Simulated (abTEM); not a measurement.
# High-resolution microscope picture of MgSiP₂ along [110]

MgSiP₂ (space group I4̄2d, No. 122), a = 5.750 Å and c = 10.244 Å. Simulated picture (abTEM, multislice) for a parallel beam of 100 keV electrons through 16 Å of crystal, with a spherical aberration of −15 µm and a 35 mrad aperture. Underfocus counts as positive. On the right, the intensity at the marked columns in five pictures at separate settings of the focus.

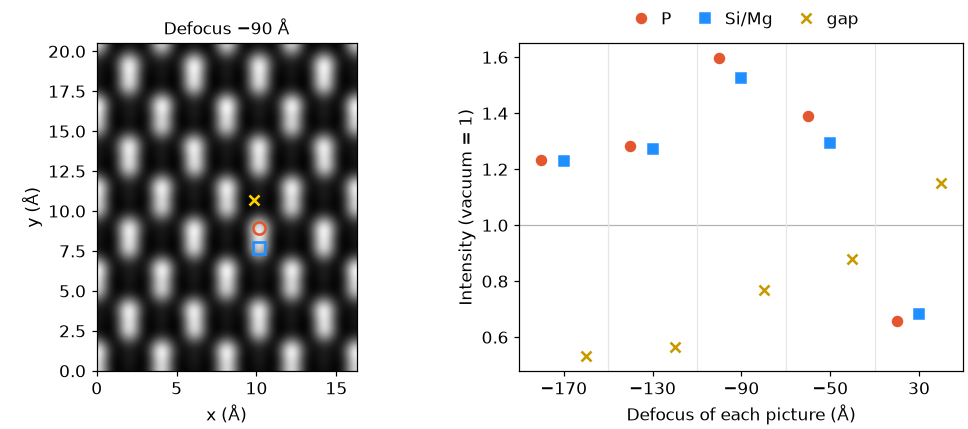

The P column is dark at a defocus of 30 Å (0.66 of the vacuum level) and bright at −90 Å (1.60). Whether atoms look dark or bright is a matter of focus, which is why such pictures are read beside a simulation. In the picture shown, the darkest of these places is the gap between the columns (0.77) and the brightest the P column (1.60).

Cost of the run (abTEM, HRTEM image, MgSiP2): 6.7 s of wall time on 1 thread of Arm Neoverse V1, shared host.
